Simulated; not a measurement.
Pb: single-point calculation

System: Pb (1 atom in the cell).
Method: DFT, PBE, norm-conserving pseudopotentials, the program's default files, scalar-relativistic, no spin polarisation.

It belongs to a series of runs on one base structure; here: volume scaled by 0.8, norm-conserving files. Figures and captions count atoms from 1; the log counts them from 0 in places.

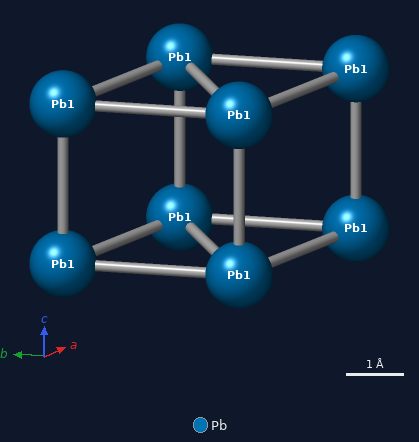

Fig. 1: The structure as given in the input (ball-and-stick view of the cell of the calculation, seen at an oblique angle; atoms are numbered from 1 in the order of the input). An atom can appear more than once, as a periodic image. Near neighbours in the periodic cell (some may lie outside the picture): Pb has 8 Pb at 3.02 to 3.18 Å.

Input file:
```yaml
crystal:
  lattice:
    - [3.1816731649, 0.0, 0.0]
    - [-1.5908365825, 2.7554097874, 0.0]
    - [0.0, 0.0, 3.0208511722]
  atoms:
    - { symbol: Pb, position: [0.0, 0.0, 0.0] }
kpoints:
  mp_grid: { grid: [13, 13, 12] }
scf:
  occupations: { method: fermi_dirac, width: 0.1 }
hamiltonian:
  xc: pbe
  pseudopotentials: { kind: nc }
output:
  forces: true
  stress: true
  eigenvalues: true
```

Command:
```bash
dft run input.yaml --threads 1 --pin off --max-ram 2048MiB --backend cpu --events-out ev --progress --plain --runs-dir out
```

Log:
```
Engine: dft, aarch64-unknown-linux-gnu
Pseudopotentials: kind: nc
Pseudopotential: Pb, nc, valence charge 14, recommended cutoff 850 eV (normal), Pb.nc.paw
Functional definition: PBE
  parameter kappa = 0.804
  parameter beta = 0.06672455060314922
  exchange = pbe_x(kappa = kappa, mu = beta*pi^2/3)
  correlation = pbe_c(beta = beta)
Crystal: 1 atoms, lattice volume = 26.483 Å³
Basis set: ecut = 850 eV, 1485 PW (Γ), exchange–correlation on 64×64×60 points (8 copies of the dense FFT grid, shifted against one another)
Bands: 11, of which v1, the nominal top of the filled ones, is band 7 counted from 1 (6 counted from 0)
Symmetry: 24 space group operations
Space group: P6/mmm (ITA 191), of the structure as read, at distance tolerance 3.0e-5 Å
k-points: 147 of 2028
Non-local potential: Pb, projectors of the file, l = 0: 3, l = 1: 3, l = 2: 2, l = 3: 1
Initial density: superposition of atomic densities (chi_scale 0.1, normalization cell)
Initial wavefunctions: pseudopotential atomic-orbital guess
Functional: x = pbe(κ = 0.804, μ = 0.2195149727645171), c = pbe(β = 0.06672455060314922)
SCF iter   1: F=—  HF=-2254.373561 eV  |F-HF|=—  |Δ(HF+E_count)|=         —  Δρ=1.39e-2  dr2=4.97e-2  ethr=3.10e-3  ⟨swp⟩=13.9  Hψ=20815  notcnv=0  defer=2
preconditioner: auto → none  [metal: Δε(μ)=0.070 eV  Ē_g=20.503 eV  σ=0.100 eV  W_gap=0.17  n_scr=8 (ndim 8)  ℏωp=27.0 eV  f_vac=0.000  D(μ)=0.37/eV (n_scr^D=0)  sad-step TF]
SCF iter   2: F=—  HF=-2254.359801 eV  |F-HF|=—  |Δ(HF+E_count)|=   1.38e-2  Δρ=8.51e-3  dr2=1.85e-2  ethr=3.55e-4  ⟨swp⟩=4.8  Hψ=5522  notcnv=0  defer=9
SCF iter   3: F=—  HF=-2254.358028 eV  |F-HF|=—  |Δ(HF+E_count)|=   1.77e-3  Δρ=2.34e-3  dr2=7.73e-4  ethr=1.32e-4  ⟨swp⟩=4.3  Hψ=4529  notcnv=0  defer=8
SCF iter   4: F=—  HF=-2254.358662 eV  |F-HF|=—  |Δ(HF+E_count)|=   6.34e-4  Δρ=3.38e-3  dr2=2.14e-3  ethr=5.52e-6  ⟨swp⟩=4.4  Hψ=5624  notcnv=0  defer=8
SCF iter   5: F=—  HF=-2254.357655 eV  |F-HF|=—  |Δ(HF+E_count)|=   1.01e-3  Δρ=5.85e-4  dr2=6.25e-5  ethr=5.52e-6  ⟨swp⟩=3.1  Hψ=3621  notcnv=0  defer=8
SCF iter   6: F=—  HF=-2254.357617 eV  |F-HF|=—  |Δ(HF+E_count)|=   3.81e-5  Δρ=5.41e-5  dr2=8.04e-7  ethr=4.47e-7  ⟨swp⟩=3.9  Hψ=4916  notcnv=0  defer=8
SCF iter   7: F=-2254.357617 eV  HF=-2254.357617 eV  |F-HF|=1.44e-8  |Δ(HF+E_count)|=   3.98e-7  Δρ=9.40e-6  dr2=2.31e-8  ethr=7.14e-10  ⟨swp⟩=18.4  Hψ=16628  notcnv=0
SCF 1 converged in 7 iterations: F = -2254.357617 eV  dr2 = 2.31e-8
SCF converged after 7 iterations
Free energy (F): -2254.357617 eV
Harris-Foulkes:  -2254.357617 eV  (|F-HF|=1.44e-8)
Internal energy: -2254.345026 eV  (E = F + TS)
E sigma→0 (E₀):  -2254.351322 eV
Entropy (-TS):   -0.012591 eV (-12.591 meV/atom)
Fermi energy:    13.504537 eV
--- Per-component energies (eV) ---
  E_band       = -3.145032
  E_kinetic    = 980.613733
  E_local      = -1004.031877  (includes V_loc(G=0)·N_el)
  E_nonlocal   = -307.655723
  E_hartree    = 325.376928
  E_xc         = -894.532909
  E_vxc        = -322.830102  (∫ρ·V_xc dr)
  E_ewald      = -1354.115179
  E_smearing   = -0.012591  (= −TS)
  E_closure    = 0.000000  (closes the sum)
  Σ components = -2254.357617   (vs F -2254.357617, Δ=0.00e0)
--- Forces (eV/Å), atoms counted from 1 ---
  atom   1  Pb     0.00000000    -0.00000000     0.00000000
  max |Σ_I F_I| component: 8.22e-33 eV/Å
--- Stress (GPa, compression-positive) ---
       14.493451       0.000000      -0.000000
       -0.000000      14.493451       0.000000
       -0.000000       0.000000      14.541711
  P = ⅓ Tr σ = 14.5095 GPa (145.095 kbar)
--- Band table (eV; the first three rows and the last of 147) ---
  k-point 0: bands = ["-4.2081", "-3.7363", "-3.7363", "-3.2366", "-3.2366", "0.6513", "18.8915", "21.3689", "21.3689", "23.1894", "23.6528"]
  k-point 1: bands = ["-4.1618", "-3.7334", "-3.7334", "-3.2553", "-3.2553", "0.7727", "17.5009", "21.5388", "21.5388", "23.7454", "24.7349"]
  k-point 2: bands = ["-4.0376", "-3.7257", "-3.7257", "-3.3062", "-3.3062", "1.1407", "15.1656", "22.0313", "22.0313", "24.0174", "26.1565"]
  k-point 146: bands = ["-3.7985", "-3.7396", "-3.5513", "-3.4299", "-3.0112", "8.9099", "12.5509", "13.0224", "14.1901", "18.2236", "18.8483"]
```

Results in brief:

- outcome: converged
- space group (tolerance 0.01 Å): P6/mmm (191)
- electrons treated: 14
- free energy: −2254.3576 eV
- Fermi energy: 13.505 eV
- pressure: 14.51 GPa
- largest force (length of the vector): under 0.001 eV/Å
- hardware: 1 thread of Arm Neoverse V1, 112 GiB of memory available, shared host
- wall time: 14 s
- peak memory: 0.31 GiB

Remarks:

Spin–orbit coupling is left out, which matters for Pb. The cell is under a pressure of 14.5 GPa at this level, so it is not at its equilibrium volume.
